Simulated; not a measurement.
System: PaRh$_{3}$, space group Pm-3m (No. 221), 4 atoms in the cell.

Space group Pm-3m (No. 221). a = 4.031 Å, b = 4.031 Å, c = 4.031 Å, α = 90.00°, β = 90.00°, γ = 90.00°
```tsv
atom	site	symmetry	x	y	z
Pa	1a	m-3m	0.0000	0.0000	0.0000
Rh	3c	4/mm.m	0.5000	0.0000	0.5000
```

Computed with an electronic-structure code: DFT, LDA, PAW with the program's default frozen-core files, scalar-relativistic, no spin polarisation, 10×10×10 k mesh, 420 eV cutoff, Fermi-Dirac smearing of 0.08 eV.

Predict the main features of the band structure and density of states. The path is Γ–X–M–Γ–R–X–R–M.

A metal: 5 bands cross the Fermi level along this path. Bands cross the Fermi level on every line of the path. At R the nearest levels lie 0.59 eV below and 0.24 eV above the Fermi level. The density of states at the Fermi level is about 3.5 per eV and cell (mean within 0.25 eV), or 0.86 per atom.

The cell is at −10 GPa in this functional. Spin-orbit coupling is left out, which matters for Pa.

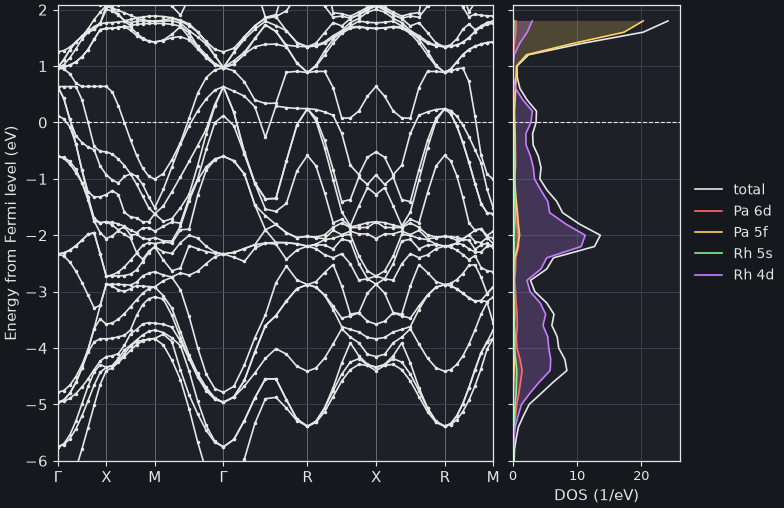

Band structure and density of states. Energies are counted from the Fermi level. The path runs straight from each named point to the next. The partial curves are projected on Löwdin-orthogonalised atomic shells.

Run time: a run of the calculation behind this (4 atoms in its input) took 22 s of wall time on one thread (processor not recorded). The program was a development build.
